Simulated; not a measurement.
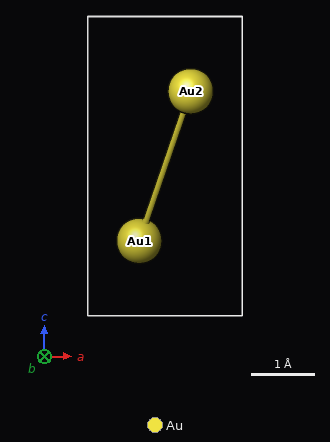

The structure as given in the input (ball-and-stick view of the cell of the calculation, along the b axis; atoms are numbered from 1 in the order of the input). An atom can appear more than once, as a periodic image. Near neighbours in the periodic cell (some may lie outside the picture): Au has 12 Au at 2.86 to 2.92 Å.

## Single-point calculation, with input and output: Au

System: Au (2 atoms in the cell).
Method: DFT, PBEsol, all-electron PAW with datasets made for the crystal, scalar-relativistic, no spin polarisation.

It belongs to a series of runs on one base structure; here: volume scaled by 1, crystal datasets. Figures and captions count atoms from 1; the log counts them from 0 in places.

Input file
```yaml
crystal:
  lattice:
    - [2.8611196539, 0.0, 0.0]
    - [-1.430559827, 2.4778023036, 0.0]
    - [0.0, 0.0, 4.8061745211]
  atoms:
    - { symbol: Au, position: [0.3333333333, 0.6666666667, 0.25] }
    - { symbol: Au, position: [0.6666666667, 0.3333333333, 0.75] }
kpoints:
  mp_grid: { grid: [15, 15, 8] }
scf:
  occupations: { method: fermi_dirac, width: 0.05 }
hamiltonian:
  xc: pbesol
  pseudopotentials: { kind: all_electron, datasets: crystal }
output:
  forces: true
  stress: true
  eigenvalues: true
```

Hardware: 1 thread of Arm Neoverse V1, 112 GiB of memory available, shared host.

Command:
```bash
dft run input.yaml --threads 1 --pin off --max-ram 2048MiB --backend cpu --events-out ev --progress --plain --runs-dir out
```

Output
```
hamiltonian.pseudopotentials.datasets: crystal makes datasets for this crystal and solves the spheres of its atoms anew in each pass: cutoff 260.0 eV, the density's 1040.0 eV; recipe 6c91a309fb89.33, for an error of 0.50 meV an atom under PBE, 1.0 meV for the cell; an energy difference from a run of another recipe may be off by several times the error for the cell, under r2SCAN by more, where some 0.1 meV an atom stays at smaller errors; Au in spheres of 1.376 Å, 11 of its electrons in bands, 8 on its site; only band paths and densities of states list, in semicore columns, the levels of the semicore shells that are solved separately: 5s of Au, 5p of Au
Engine: dft, aarch64-unknown-linux-gnu
Pseudopotentials: kind: all_electron
Pseudopotential: Au, paw, valence charge 19, recommended cutoff 260 eV (normal), crystal/all_electron/pbesol/scalar/gaussian/Au, Koelling and Harmon's equation, gaussian nucleus
Functional definition: PBEsol
  exchange = pbesol_x
  correlation = pbesol_c
Crystal: 2 atoms, lattice volume = 34.072 Å³
Basis set: ecut = 260 eV, 325 PW (Γ), exchange–correlation on 32×32×54 points (8 copies of the dense FFT grid, shifted against one another)
Bands: 15, of which v1, the nominal top of the filled ones, is band 11 counted from 1 (10 counted from 0)
Symmetry: 24 space group operations
Space group: P63/mmc (ITA 194), of the structure as read, at distance tolerance 3.2e-5 Å
k-points: 135 of 1800
Non-local potential: Au, projectors of the file, l = 0: 1, l = 1: 1, l = 2: 2
PAW form: soft (Blöchl's): semilocal exchange-correlation on the pseudo side does not see the compensation charge
PAW one-centre angular grid: Au, 590 points (default); XC on its mesh's 1815 points in the sphere
Initial density: superposition of atomic densities (neutral atoms: chi_scale 0, normalization atom)
Initial wavefunctions: pseudopotential atomic-orbital guess
Functional: x = pbesol(κ = 0.804, μ = 0.12345679012345678), c = pbesol(β = 0.046)
iter 1 solved again at ethr=1.25e-2 eV; its pass at ethr=1.00e-1 eV (dr2=2.75e0 eV) is discarded
SCF iter   1: F=—  HF=-1034166.039373 eV  |F-HF|=—  |Δ(HF+E_count)|=         —  Δρ=8.84e-2  dr2=2.83e0  ethr=1.25e-2  ⟨swp⟩=2.5  Hψ=11221  notcnv=0
preconditioner: auto → none  [metal: Δε(μ)=0.038 eV  Ē_g=10.517 eV  σ=0.050 eV  W_gap=0.19  n_scr=8 (ndim 8)  ℏωp=29.8 eV  f_vac=0.000  D(μ)=0.77/eV (n_scr^D=2)  sad-step TF]
SCF iter   2: F=—  HF=-1034165.642067 eV  |F-HF|=—  |Δ(HF+E_count)|=   3.97e-1  Δρ=4.88e-2  dr2=8.94e-1  ethr=1.25e-2  ⟨swp⟩=2.0  Hψ=4054  notcnv=0
SCF iter   3: F=—  HF=-1034165.330284 eV  |F-HF|=—  |Δ(HF+E_count)|=   3.12e-1  Δρ=1.81e-2  dr2=9.80e-2  ethr=4.07e-3  ⟨swp⟩=3.0  Hψ=5395  notcnv=0  defer=1
iter 4 solved again at ethr=1.20e-5 eV; its pass at ethr=4.45e-4 eV (dr2=2.65e-3 eV) is discarded
SCF iter   4: F=—  HF=-1034165.351710 eV  |F-HF|=—  |Δ(HF+E_count)|=   2.14e-2  Δρ=3.22e-3  dr2=2.88e-3  ethr=1.20e-5  ⟨swp⟩=2.0  Hψ=9299  notcnv=0
SCF iter   5: F=—  HF=-1034165.353443 eV  |F-HF|=—  |Δ(HF+E_count)|=   1.73e-3  Δρ=1.50e-3  dr2=6.82e-4  ethr=1.20e-5  ⟨swp⟩=2.7  Hψ=3692  notcnv=0
SCF iter   6: F=—  HF=-1034165.353489 eV  |F-HF|=—  |Δ(HF+E_count)|=   4.58e-5  Δρ=8.80e-5  dr2=2.65e-6  ethr=3.10e-6  ⟨swp⟩=2.9  Hψ=4979  notcnv=0
SCF iter   7: F=—  HF=-1034165.353489 eV  |F-HF|=—  |Δ(HF+E_count)|=   1.80e-7  Δρ=9.29e-5  dr2=2.77e-6  ethr=1.20e-8  ⟨swp⟩=3.2  Hψ=5074  notcnv=0
SCF iter   8: F=—  HF=-1034165.353488 eV  |F-HF|=—  |Δ(HF+E_count)|=   4.98e-7  Δρ=4.74e-5  dr2=7.13e-7  ethr=1.20e-8  ⟨swp⟩=2.0  Hψ=3537  notcnv=0
SCF iter   9: F=-1034165.353488 eV  HF=-1034165.353488 eV  |F-HF|=2.48e-8  |Δ(HF+E_count)|=   1.61e-7  Δρ=1.10e-5  dr2=3.78e-8  ethr=3.24e-9  ⟨swp⟩=2.1  Hψ=3561  notcnv=0
SCF 1 converged in 9 iterations: F = -1034165.353506 eV  dr2 = 3.78e-8
  Residual-converged pass: ⟨swp⟩=3.3  Hψ=5032  notcnv=0  max |occ|·‖R‖ = 5.2e-6 eV (tolerance 5.3e-6 eV)  dr2=3.79e-8  dr2_onsite=2.36e-8  max |Δocc| = 4.1e-10
  greatest PAW one-centre occupation: 0.881 electrons in one spin orbital (limit 2), on the Au atom at site 0 (counted from 0), in its partial waves of l = 2
```

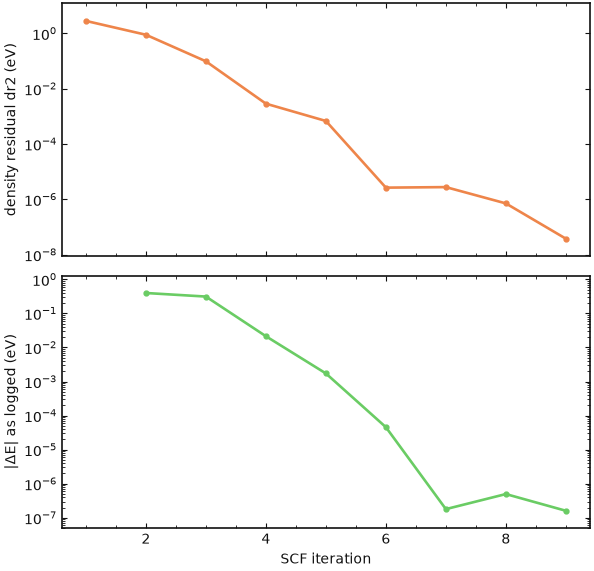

Convergence of the self-consistent field: density residual dr2 and size of the energy change against the SCF iteration. The residual falls almost steadily, with no more than small rises.

```
SCF converged after 9 iterations
Free energy (F): -1034165.353506 eV
Harris-Foulkes:  -1034165.353506 eV  (|F-HF|=2.48e-8)
Internal energy: -1034165.349052 eV  (E = F + TS)
E sigma→0 (E₀):  -1034165.351279 eV
Entropy (-TS):   -0.004455 eV (-2.227 meV/atom)
Past the cutoff: the bands carry plane waves up to 1.75 times it, of which those up to 1.5 times it add -0.000574 eV an atom, each by itself; the spheres take 0.000562 eV an atom off the energy for waves past 1.75 times it
By the cutoff:   a pressure is off by up to 0.011 GPa (1.2 times the spheres' own share and the shells' term, over an atom's volume, and 0.004 GPa: a bound that held against runs at twice the plane waves)
Past the cutoffs: a stress includes 0.0025 GPa for waves and charges beyond them, in addition to the slope of what the spheres take
In the spheres:  the bands' charges fall short by 5.9e-7 e at most (sound up to 1e-3), those of shells solved beside the bands by 3.6e-7 e (sound up to 5e-4)
Fermi energy:    25.014597 eV
--- Per-component energies (eV) ---
  E_band       = 456.934829
  E_kinetic    = 346.410681
  E_local      = -2870.777082  (includes V_loc(G=0)·N_el)
  E_nonlocal   = 536.368672
  E_hartree    = 1539.744974
  E_xc         = -152.890304
  E_vxc        = -182.034244  (∫ρ·V_xc dr)
  E_paw        = -1040448.868774  (= ΣΔE_a)
  E_vpaw       = -13171.342457  (= ΣTr[D̂ρ^β])
  E_ewald      = -5834.172135
  E_smearing   = -0.004455  (= −TS)
  E_closure    = 12718.834917  (closes the sum)
  Σ components = -1034165.353506   (vs F -1034165.353506, Δ=0.00e0)
  The terms above E_closure are by the made datasets' own strengths, without shells solved beside the bands.
--- Forces (eV/Å), atoms counted from 1 ---
  atom   1  Au    -0.00000000    -0.00000000     0.00000000
  atom   2  Au     0.00000000     0.00000000     0.00000000
  max |Σ_I F_I| component: 1.62e-17 eV/Å
--- Stress (GPa, compression-positive) ---
       -0.021728       0.000000       0.000000
        0.000000      -0.021728       0.000000
        0.000000       0.000000      -0.025020
  P = ⅓ Tr σ = -0.0228 GPa (-0.228 kbar)
  It holds what live shells' own plane waves past their cutoff add
--- Band table (eV; the first three rows and the last of 135) ---
  k-point 0: bands = ["15.0729", "17.5715", "20.1443", "20.4311", "20.4311", "20.7470", "20.7470", "21.4583", "21.4583", "22.8392", "22.8392", "23.7676", "27.6829"]
  k-point 1: bands = ["15.2025", "17.5628", "20.1127", "20.4014", "20.4014", "20.7081", "20.7081", "21.5559", "21.5559", "22.8194", "22.8194", "22.9881", "28.7130"]
  k-point 2: bands = ["15.5771", "17.4997", "20.0398", "20.3544", "20.3544", "20.6094", "20.6094", "21.6926", "21.7957", "21.7957", "22.7474", "22.7474", "30.7824"]
  k-point 134: bands = ["19.0404", "19.0404", "19.6665", "19.6665", "20.3727", "20.3727", "21.2961", "21.2961", "22.8902", "22.8902", "29.2962", "29.2962", "29.5995"]
```

Key numbers

- outcome: converged
- space group (tolerance 0.01 Å): P6₃/mmc (194)
- electrons in bands (core shells apart): 22
- free energy: −1034165.3535 eV
- Fermi energy: 25.015 eV
- pressure: −0.02 GPa
- largest force (length of the vector): under 0.001 eV/Å
- wall time: 15 s
- peak memory: 0.52 GiB

Remarks

Spin–orbit coupling is left out, which matters for Au.
